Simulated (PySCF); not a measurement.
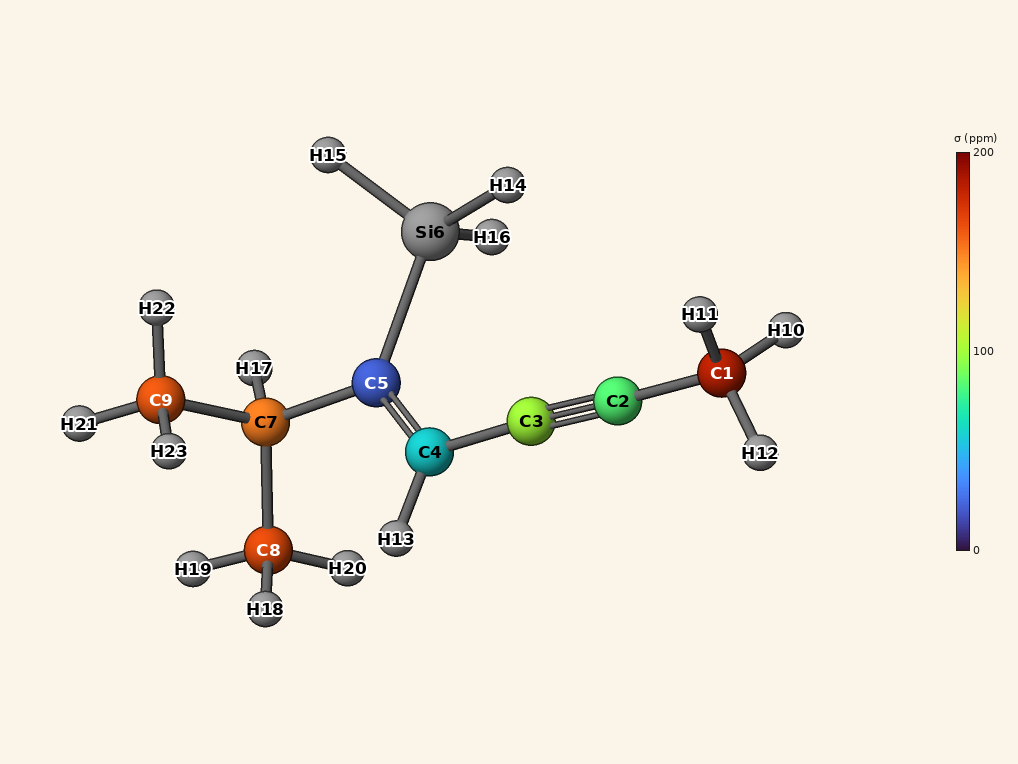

Atoms are coloured by their isotropic NMR shieldings (C only, the others grey). The geometry was computed by an optimisation with GFN2-xTB. No frequency run is at hand to confirm it as a minimum. Method: GIAO PBE0/pcSseg-1 NMR shielding, non-relativistic, gas phase (PySCF 2.14.0).

List the isotropic NMR shieldings of the C atoms.

| atom | σ (ppm) |
| --- | --- |
| C1 | 180.9 |
| C2 | 83.3 |
| C3 | 100.3 |
| C4 | 58.4 |
| C5 | 23.3 |
| C7 | 150.0 |
| C8 | 163.9 |
| C9 | 159.7 |

The geometry is semi-empirical. Around Si such bond lengths and angles can be off by a tenth of an ångström or more and by several degrees, and values that hang on the shape move with them.

Cost: the PBE0/pcSseg-1 NMR shielding run behind this (23 atoms in its input) took 93 s of wall time on one thread of Arm Neoverse N1, with a peak memory of 1.1 GiB. The host was shared, so the time is rough.
